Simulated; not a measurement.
# H interstitial in GaAs: how the atoms around it move

An H interstitial in GaAs, a crystal with space group F4̄3m: charge state +1, in a supercell of 55 atoms. The atoms were relaxed with PBE.

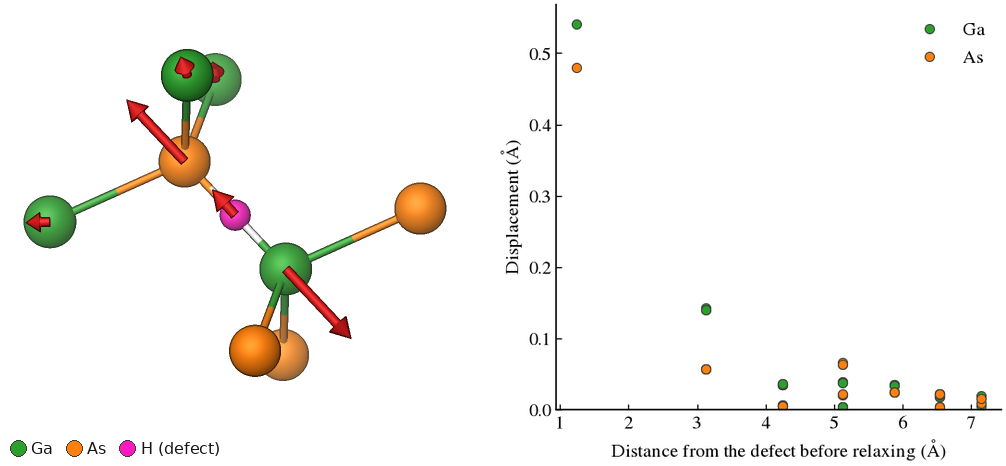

Left: the surroundings of the defect before relaxing, with arrows 3 times as long as the displacements. Right: how far each other atom moves.

The nearest neighbours of the H atom are one Ga and one As. Their distance from it grows from 1.24 to 1.75 Å on average. They don't all do so alike: afterwards they lie between 1.53 and 1.98 Å away. H itself leaves the site's centre by 0.20 Å. The largest displacement of another atom is 0.54 Å; beyond 6.1 Å, half the shortest distance between a defect and its periodic image, no atom moves by more than 0.03 Å.

The run (relaxation of atoms, PBE, Ga27As27H, 55 atoms, charge +1, k-mesh 1×1×1, cutoff 420 eV) took 2.2 min on 4 threads of Arm Neoverse V1, shared host.
